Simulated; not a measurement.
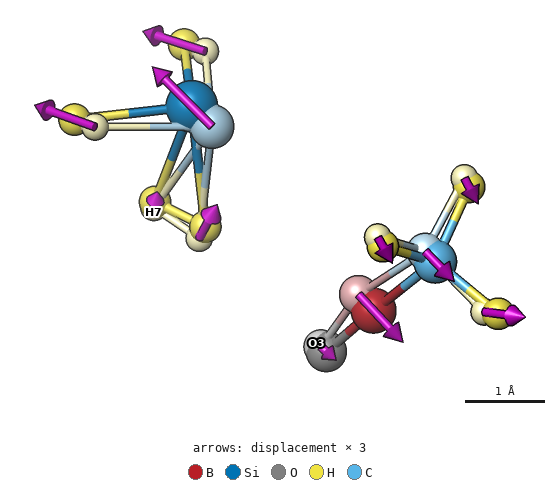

This is a relaxation of CH$_{7}$BOSi (started from a transition state, displaced along its imaginary mode). The starting structure is drawn faded, the final one solid; purple arrows show the displacements, magnified 3 times. The two geometries are superimposed by the best rigid fit.

The picture is a ball-and-stick view, seen from a free direction.

Method: RKS PBE0-D4/def2-TZVP.

The input:
```yaml
crystal:
  periodic: [false, false, false]
  atoms:
    - {symbol: B, position_ang: [-0.775786, 0.615210, -0.770871]}
    - {symbol: Si, position_ang: [1.114586, -0.938973, 0.711094]}
    - {symbol: O, position_ang: [-0.429258, 0.153954, -1.832836]}
    - {symbol: H, position_ang: [1.099193, -1.142655, -1.057462]}
    - {symbol: C, position_ang: [-1.464863, 1.404330, 0.362146]}
    - {symbol: H, position_ang: [1.101242, -2.442325, 0.938582]}
    - {symbol: H, position_ang: [1.650942, -1.661435, -0.933188]}
    - {symbol: H, position_ang: [2.627871, -0.796214, 0.722204]}
    - {symbol: H, position_ang: [-2.215084, 2.038116, -0.126153]}
    - {symbol: H, position_ang: [-1.954181, 0.740032, 1.078078]}
    - {symbol: H, position_ang: [-0.754761, 2.029862, 0.908508]}
basis:
  gaussian: {orbitals: def2-TZVP}
hamiltonian: {xc: pbe0, dispersion: d4}
relax: {f_tol: 0.005, max_steps: 200}
```

Question: Describe the change and its energy.

Answer: The atom that moves furthest after the best rigid fit is Si2 (0.37 Å). Largest moves by element: Si 0.37 Å, H 0.34 Å, B 0.29 Å, C 0.19 Å, O 0.10 Å. Some distances before and after: B1–Si2 2.861 → 3.518 Å, Si2–H7 1.874 → 1.795 Å, H4–H7 0.767 → 0.820 Å, Si2–H4 1.780 → 1.751 Å. Bond angles that change, for instance: O3–B1–C5 165.6° → 178.5°, Si2–H4–H7 84.9° → 79.6°, B1–C5–H9 105.9° → 110.9°. The energy falls by 3.04 kcal/mol in 12 geometry steps. Largest force component: 0.77 eV/Å at the start, 0.0026 eV/Å at the end. The run took roughly 100 core-seconds on a shared host.
